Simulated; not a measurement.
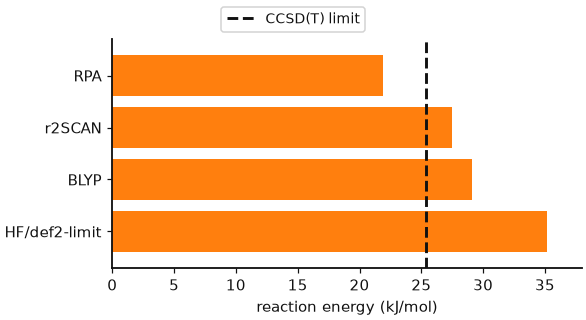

Electronic reaction energy of B₂SiH₆O (OBB[SiH3]) + C₂H₇BO₂ (CBOCO) → CH₇BO₂Si (OCOB[SiH3]) + CH₆B₂O (CBBO) (SMILES in brackets) at several levels (functionals in def2-TZVPP unless a basis is named), isolated molecules at PBE0-D4 triple-zeta geometries, minima by their frequencies, no zero-point or thermal terms. The line is frozen-core CCSD(T) at the basis limit (MP2 extrapolated from triple and quadruple zeta, plus CCSD(T) less MP2 in a smaller set). RPA holds a correlation term that converges slowly with the basis, so part of the distance to the limit is basis error.

### What range do the values span, the line included?

From 21.9 kJ/mol (RPA) to 35.2 kJ/mol (HF/def2-limit).

### What do zero-point energy and temperature add?

Zero-point change 0.7 kJ/mol; at 298.15 K and 1 bar the CCSD(T) limit plus thermal terms gives an enthalpy of reaction of 25.4 and a free energy of 27.8 kJ/mol (harmonic PBE0-D4 modes, ideal gas).

Caveats: one conformer of each flexible molecule.
